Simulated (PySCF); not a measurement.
Consider C₁₄H₁₆Si (SMILES C[Si](C)(c1ccccc1)c1ccccc1).

Input file:

```
{"job": {"kind": "nmr", "xc": "PBE0", "basis": "pcSseg-1"}, "charge": 0, "multiplicity": 1}
Si    -0.946263    -0.005971    -0.657072
C     -0.949231    -0.005262     1.228124
C     -0.532820     1.136228     1.933340
C     -0.502210     1.155414     3.326057
C     -0.890146     0.025714     4.046814
C     -1.306486    -1.117703     3.367778
C     -1.334355    -1.129636     1.973006
H     -0.218429     2.029803     1.384826
H     -0.173794     2.054867     3.853070
H     -0.867208     0.037489     5.139417
H     -1.611573    -2.005748     3.927162
H     -1.664539    -2.036511     1.458508
C      0.846087     0.006370    -1.249537
C      1.913154    -0.256228    -0.377441
C      3.231085    -0.271362    -0.833995
C      3.506868    -0.022134    -2.177141
C      2.460849     0.242197    -3.061486
C      1.146750     0.255643    -2.598601
H      1.710098    -0.449059     0.680074
H      4.047233    -0.477582    -0.136731
H      4.538936    -0.032399    -2.536682
H      2.671704     0.439657    -4.115683
H      0.340165     0.466977    -3.308283
C     -1.820015     1.532774    -1.297449
H     -1.883938     1.523051    -2.397066
H     -1.283803     2.447591    -1.001747
H     -2.844787     1.591953    -0.898675
C     -1.804884    -1.546294    -1.309868
H     -2.851959    -1.600232    -0.972180
H     -1.285418    -2.460609    -0.983972
H     -1.802493    -1.539748    -2.411105
```

Run with:

```sh
OMP_NUM_THREADS=2 python probes_run.py task.json out
```

Geometry: PBE0-D3(BJ)/def2-SVP.

Method: PBE0/pcSseg-1, SCF density, gas phase, non-relativistic in PySCF 2.14.0.

**What will maps of the electron density and electron localisation function show?**

C–C (1.40 Å): the density is about 2 e/Å³ at the midpoint; the ELF peaks at about 0.95 between the atoms; a covalent bond.
C–Si (1.89 Å): the density is about 0.94 e/Å³ at the midpoint; the ELF peaks at about 0.95 between the atoms: localised, covalent bonding.
C–H (1.09 Å): ρ at the midpoint is about 2 e/Å³; the ELF climbs to about 1 towards the hydrogen, as it does in any bond to H; a covalent bond by its length.

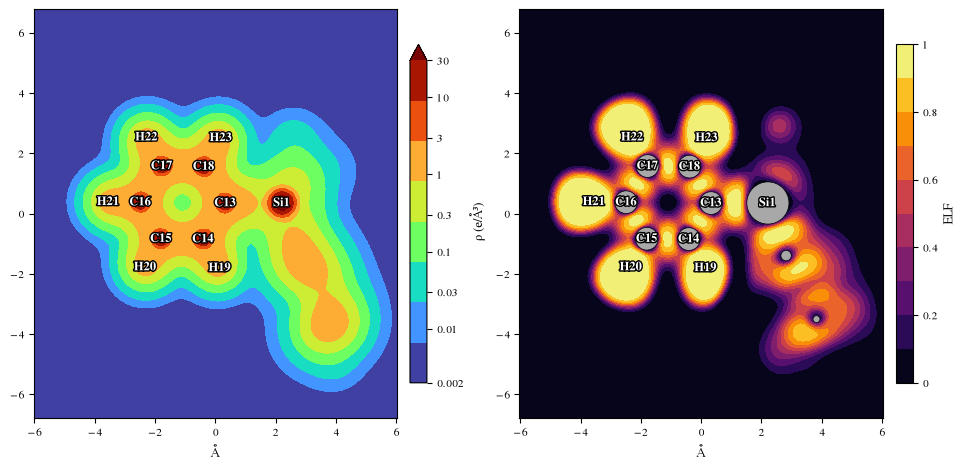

Computed electron density and electron localisation function on the plane of atoms C13, C14 and C15, in this order. Grey discs cover the atomic cores in the ELF map. 

The PBE0/pcSseg-1 NMR shielding run behind this (31 atoms in its input) took 86 s of wall time on 2 threads of Intel Xeon 6975P-C, with a peak memory of 2.6 GiB. The host was shared, so the time is rough.
